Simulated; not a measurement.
# Ca on the In site in InP: how the atoms around it move

Ca on the In site in InP, a crystal with space group F4̄3m: neutral, in a supercell of 64 atoms whose total spin moment was set to 1 μB. The atoms were relaxed with PBE.

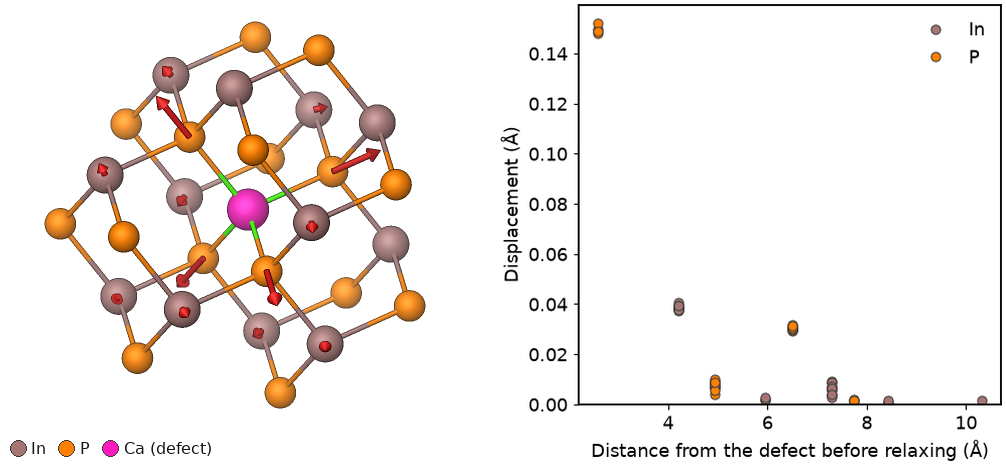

Left: the surroundings of the defect before relaxing, with arrows 10 times as long as the displacements. Right: how far each other atom moves.

The nearest neighbours of the Ca atom are four P. Their distance from it grows from 2.58 to 2.73 Å on average. The largest displacement of another atom is 0.15 Å; beyond 6.0 Å, half the shortest distance between a defect and its periodic image, no atom moves by more than 0.04 Å.

The run (relaxation of atoms, PBE, spin-polarised, CaIn31P32, 64 atoms, k-mesh 1×1×1, cutoff 420 eV) took 2.3 min on 4 threads of Arm Neoverse V1, shared host.
